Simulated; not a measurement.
# Layer-resolved density of states of Ca/Hf(0001)

The density of states of Ca/Hf(0001), projected onto the atoms of each layer (PBE, 6 × 6 k-points in the plane). Symbols along the top name the layers, the dashed line is the Fermi level. The brightest or darkest 1 % of values share one colour.

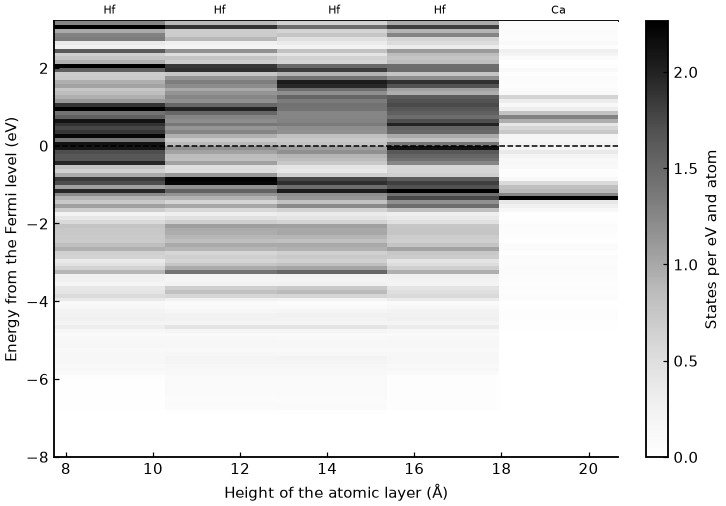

The filled Ca states in this window gather around −1.2 eV: 74 % of them lie within 0.75 eV of it. Within 1 eV of the Fermi level the Hf layer at 9.0 Å has the most states, 1.69 per eV and atom, and the Ca layer at 19.3 Å (one atom a cell, where full layers have four) the fewest, 0.39. There is one Ca atom to 35.5 Å² of surface. Ca sits on the upper face alone, in fcc hollows; whether it would rather sit elsewhere isn't told here. The lower face is bare. Only some of the empty bands were computed, so the map stops below the last of them and may lack states near its top. Spin–orbit coupling is left out.

The run (relaxation of atoms and DOS, PBE, CaHf16, 17 atoms, k-mesh 6×6×1, cutoff 420 eV) took 6.7 min on 4 threads of Arm Neoverse V1, shared host.
